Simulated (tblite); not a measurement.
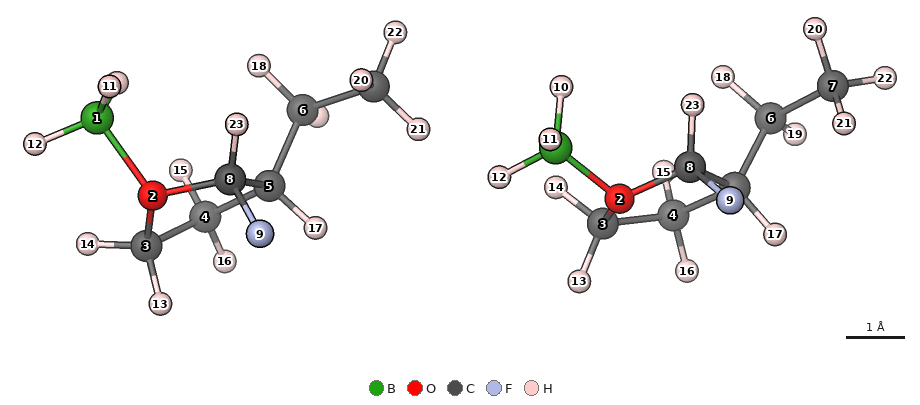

Two geometries of C6H14BFO, drawn at one scale. One is the start of a relaxation, the other its converged end. A ball-and-stick model, seen from a free direction.

Computed with tblite 0.8.0, GFN2-xTB geometry optimisation, gas phase. 

Which geometry has the lower energy?

Answer. The left one is the relaxed one. Over 167 geometry steps the energy falls by 115.8 kJ/mol. The atom that moves furthest after the best rigid fit is H20 (1.19 Å). By element the largest moves are H 1.19 Å, B 0.68 Å, F 0.62 Å, C 0.43 Å, O 0.13 Å. Near-neighbour distances that change, for instance: B1–O2 1.473 → 1.673 Å, C4–C5 1.497 → 1.539 Å, O2–C8 1.353 → 1.394 Å, C3–C4 1.488 → 1.526 Å. Bond angles that change, for instance: B1–O2–C3 104.7° → 114.7°, O2–B1–H11 112.0° → 103.3°, H10–B1–H12 106.4° → 114.2°. Among other motions, torsion angles change about C6–C7 by about 55°, O2–C3 by about 50°, O2–C8 by about 40°.

The GFN2-xTB geometry optimisation behind this (23 atoms in its input) took 2.2 s of wall time on one thread of Arm Neoverse N1, with a peak memory of 0.18 GiB. The host was shared, so the time is rough.
